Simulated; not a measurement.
The electronic bands computed for WGe2As4 monolayer.

Computed with an electronic-structure code: plane-wave DFT, PBEsol-D3(BJ), built-in PAW. Settings: cutoff 420 eV, 12×12×1 k-mesh, smearing width 0.02585 eV, 1 layers, stack WGe2As4 monolayer, PAW set soft 2. The program's warnings: xc potential rough in thin density. Semilocal functionals give gaps that are too small, and excitons are not included. Spin-orbit coupling is left out, which matters for the bands of elements this heavy. The outer anions sit over the metal atoms, one of several polytypes of such layers and not the lowest for every compound.

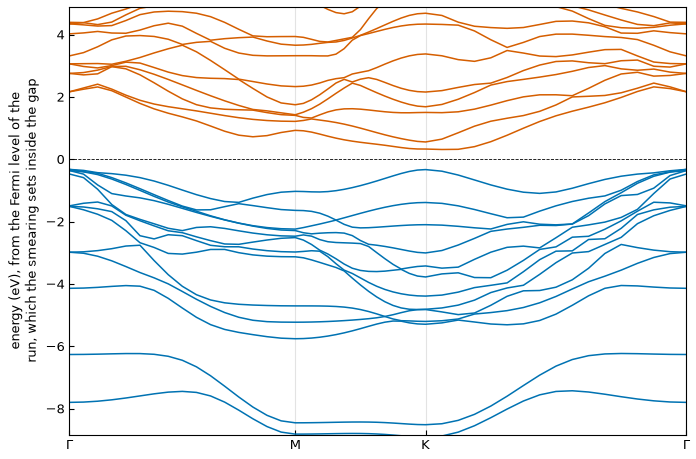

Electronic bands along the path; lines of filled and empty bands in two colours.

**Question.** What are the main numbers here, and why do they look so?

The 102 valence electrons fill 51 bands exactly, which allows a gap. On this path the gap is indirect, 0.64 eV, with the valence top at Γ and the conduction bottom between K and Γ. The least direct gap is 0.66 eV.

Wall times in the study that this comes from, which may hold more runs than are used here (Ge2As4W, 7 atoms), all on 4 threads of Intel Xeon Platinum 8488C (Sapphire Rapids), shared host:

| run | level | k-mesh | cutoff | runs | wall time |
| --- | --- | --- | --- | --- | --- |
| cell relaxation | PBEsol-D3(BJ) | 12×12×1 | 420 eV | 1 | 2.7 min |
| SCF, bands and DOS | PBEsol-D3(BJ) | 12×12×1 | 420 eV | 2 | 41 to 42 s each |
| SCF and bands | PBEsol-D3(BJ) | 12×12×1 | 420 eV | 4 | 23 to 24 s each |
| relaxation of atoms | PBEsol-D3(BJ) | 12×12×1 | 420 eV | 2 | 27 to 28 s each |
| SCF | LDA | 6×6×1 | 420 eV | 2 | 5.3 to 5.5 s each |
| SCF | PBE | 6×6×1 | 420 eV | 2 | 5.4 to 5.9 s each |
| SCF | r2SCAN | 6×6×1 | 500 eV | 2 | 12 to 13 s each |
| SCF | HSE06 | 6×6×1 | 420 eV | 2 | 73 to 74 s each |
| SCF and bands (altered settings) | PBEsol-D3(BJ) | 12×12×1 | 420 eV | 1 | 29 s |

[Hosts, paths, dates, database ids (printed as entryN), source tags and the programs' standing remarks are cut or masked in the printed files.]

[Maps of the electrostatic potential energy from the program leave out the sawtooth potential of an applied field or a dipole correction, so their vacuum need not be flat; planar profiles and work functions include it.]
